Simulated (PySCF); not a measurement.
## Electronic structure of C₅H₄S in real space

Input file:

```
{"job": {"kind": "nmr", "xc": "PBE0", "basis": "pcSseg-1", "pop": false}, "charge": 0, "multiplicity": 1}
C      2.559500     0.002500    -0.309300
C      1.395000    -0.254200    -0.126800
C     -0.004200    -0.299600    -0.369800
C     -0.868000     0.093800     0.557100
C     -2.272800     0.195900     0.230500
S     -3.333000     1.130100     1.059200
H      3.603900     0.107300    -0.341800
H     -0.281900    -0.853600    -1.256800
H     -0.472800     0.687900     1.341200
H     -2.562000    -0.544000    -0.532500
```

Command:

```sh
OMP_NUM_THREADS=1 python probes_run.py task.json out
```

Geometry: GFN2-xTB, MD frame at 250 fs, 400 K.

Level of theory: PBE0/pcSseg-1, SCF density, gas phase, non-relativistic (PySCF 2.14.0).

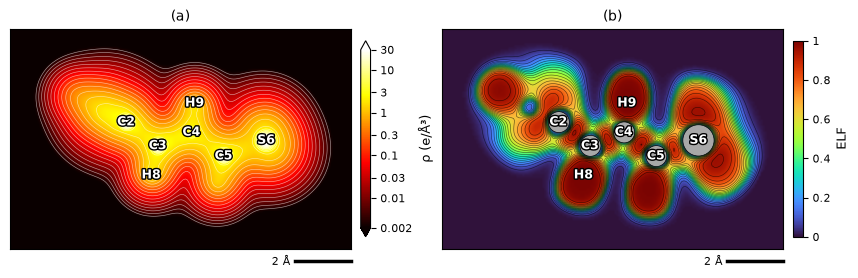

Figure 1. (a) electron density; (b) electron localisation function on the plane of atoms C2, C3 and H8. Grey discs cover the atomic cores in the ELF map.

Q: Describe what can be read from this map.

A: The section cuts through C, S and H sites. C–S (1.64 Å): ρ is about 1.6 e/Å³ halfway; the ELF peaks at about 0.90 between the atoms, as expected for a covalent bond. C–H (1.06 Å): ρ at the midpoint is about 2.1 e/Å³; the ELF climbs to about 1 towards the hydrogen, as it does in any bond to H; a covalent bond by its length. C–C (1.33 Å): the density is about 2.3 e/Å³ at the midpoint; the ELF peaks at about 0.95 between the atoms: a short, multiple covalent bond. The ELF also peaks beside S6, away from the bonds: lone-pair regions.

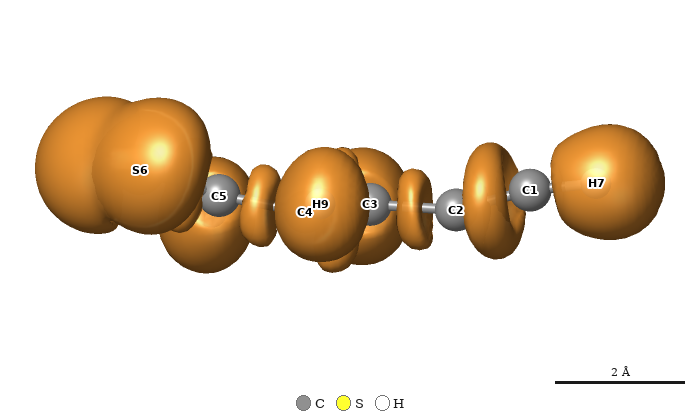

Figure 2. Isosurface of the ELF at 0.8 (orange), seen from one side. Only the valence region is drawn (cores and ρ < 0.01 e/Å³ removed).

Q: Identify the bonds, lone pairs and shells in this picture.

A: The ELF exceeds this value in four regions between bonded C–C atoms (shared pairs), one region between bonded C–S atoms (shared pairs), four regions around hydrogen nuclei and one ring or bowl of non-bonding electrons around S. Profiles from the grid: C–C (1.21 Å): the ELF peaks at about 0.85 between the atoms: a short, multiple covalent bond.

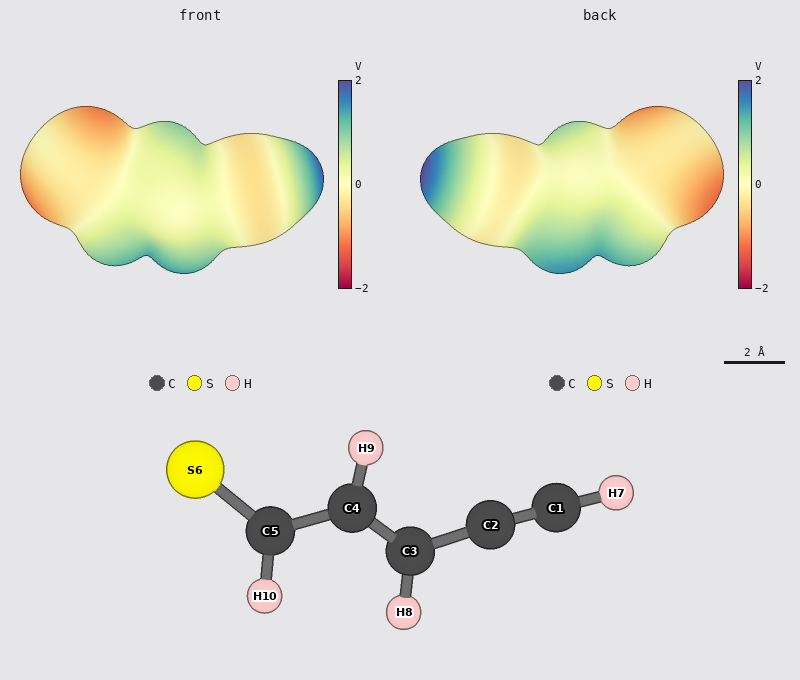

Figure 3. The electrostatic potential painted on the density surface at 0.002 e/bohr³, seen from the front and from behind; red is negative and blue positive. The bare structure is drawn below in the same view.

Q: Where is the surface potential most negative and most positive?

A: The most negative region (about −1.1 V, or −25 kcal/mol for a unit charge) lies over S6, the most positive (about +1.9 V, or +44 kcal/mol for a unit charge) over H7.

Q: How polar is the molecule by this calculation?

A: Its dipole moment is 3.21 D.

Time and hardware: the PBE0/pcSseg-1 NMR shielding run behind this (10 atoms in its input) took 6.7 s (wall time) on one thread of AMD EPYC 9B45, with a peak memory of 0.59 GiB. The host was shared with other jobs, which can slow a run.
